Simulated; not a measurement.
**CH4OSi: density, localisation and related maps**

```xyz
7

H    -1.6335    0.0585    1.0633
Si    0.8294   -0.6719   -0.2082
C    -0.3434    0.6050   -0.2347
H    -0.2008    1.4124   -0.9494
O    -1.5290    0.7476    0.4003
H     0.7707   -1.7253    0.8290
H     2.1066   -0.4263   -0.9003
```

The product side of a reaction path; geometry: PBE0-D4/def2-TZVP.

Computed with RKS PBE0-D4/def2-TZVPP.

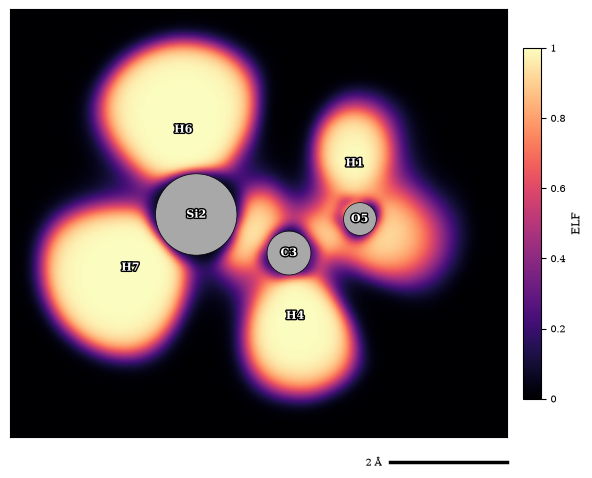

Figure 1. ELF on the plane of atoms H4, C3 and O5. Grey discs cover the atomic cores.

Q: What do the fields say about this system?

A:
- The plane passes through H, Si, C and O nuclei.
- C–O (1.35 Å): the ELF peaks at about 0.90 between the atoms (a polar covalent bond).
- C–Si (1.73 Å): the ELF peaks at about 0.95 between the atoms (a covalent bond).
- O–H (0.96 Å): the ELF climbs to about 1 towards the hydrogen, as it does in any bond to H; an ordinary covalent bond to hydrogen.
- C–H (1.09 Å): the ELF climbs to about 1 towards the hydrogen; an ordinary covalent bond to hydrogen.
- Si–H (1.47 Å): the ELF climbs to about 1 towards the hydrogen.
- The ELF also peaks beside O5, away from the bonds: lone-pair regions.

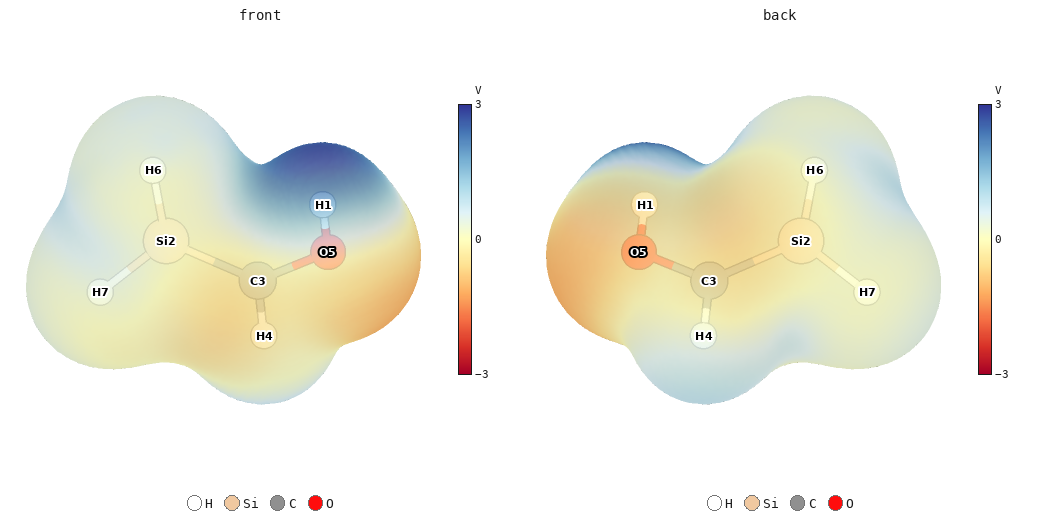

Figure 2. The molecular electrostatic potential painted on the density surface at 0.002 e/bohr³, seen from the front and from behind; the colour scale runs from red (negative) to blue (positive).

Q: Where is the surface potential most negative and most positive?

A: The most negative region (about −1.1 V) lies over O5, the most positive (about +2.8 V) over H1. O5 is a likely acceptor of a hydrogen bond.

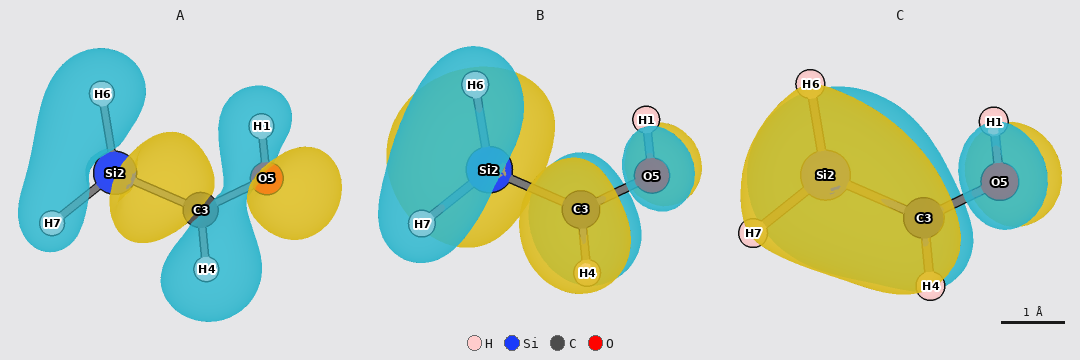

Figure 3. Three frontier orbitals at ±0.08 Å⁻³ᐟ² (yellow and cyan are the two phases), in no order.

Q: Order the three orbitals by energy and name them.

A: A is the HOMO−1 (−9.45 eV). It lies mainly on C3 (about 30 %), O5 (about 30 %), Si2 (about 20 %), H4 (about 10 %) and H6 (about 5 %). C is the HOMO (−5.77 eV). It lies mainly on Si2 (about 50 %), C3 (about 30 %) and O5 (about 15 %); π-bonding across Si2–C3. B is the LUMO (−1.03 eV). Its weight (Hirshfeld) is mainly on Si2 (about 50 %), C3 (about 30 %) and O5 (about 10 %).

Q: What is the HOMO–LUMO gap?

A: 4.74 eV between the orbital energies.

The PBE0-D4/def2-TZVPP run behind this (7 atoms in its input) needed 1.8 s (wall time) on 2 threads (processor not recorded). The command was `dft run in.yaml --threads 2 --pin off --events-out ev --progress --plain --max-ram 4352MiB`. The program was a development build.
